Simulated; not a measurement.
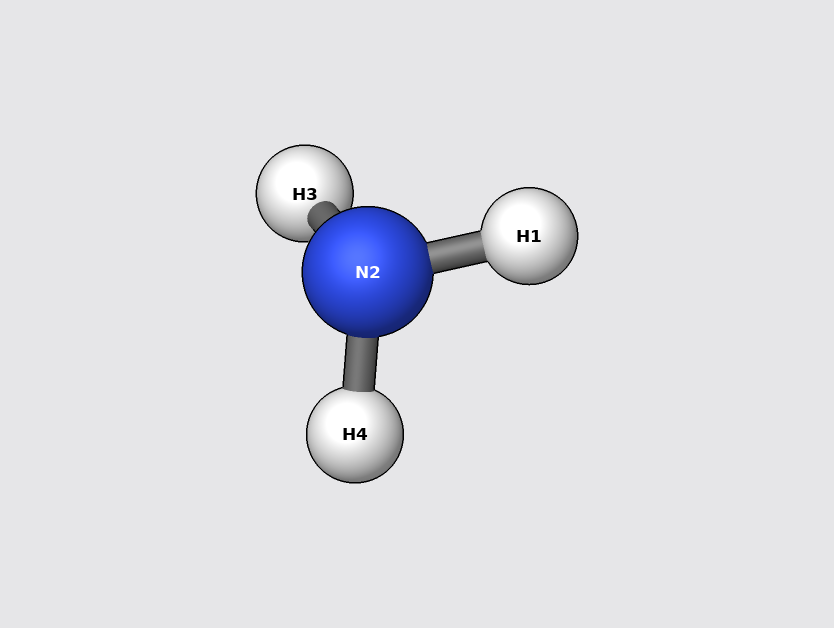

The questions are on Mulliken charges. Computed geometry: PBE0-D4/def2-TZVP optimisation. Method: RKS PBE0-D4/def2-TZVP.

Give the Mulliken charges atom by atom.

```csv
atom,value (e)
H1,0.23
N2,−0.70
H3,0.23
H4,0.23
```

Mulliken values depend strongly on the basis set and can even reverse the polarity of a bond.

Run time: the PBE0-D4/def2-TZVP relaxation behind this (4 atoms in its input) took 0.5 s (wall time) on 8 threads of Arm Neoverse V2. The host was shared, and the program was a development build.
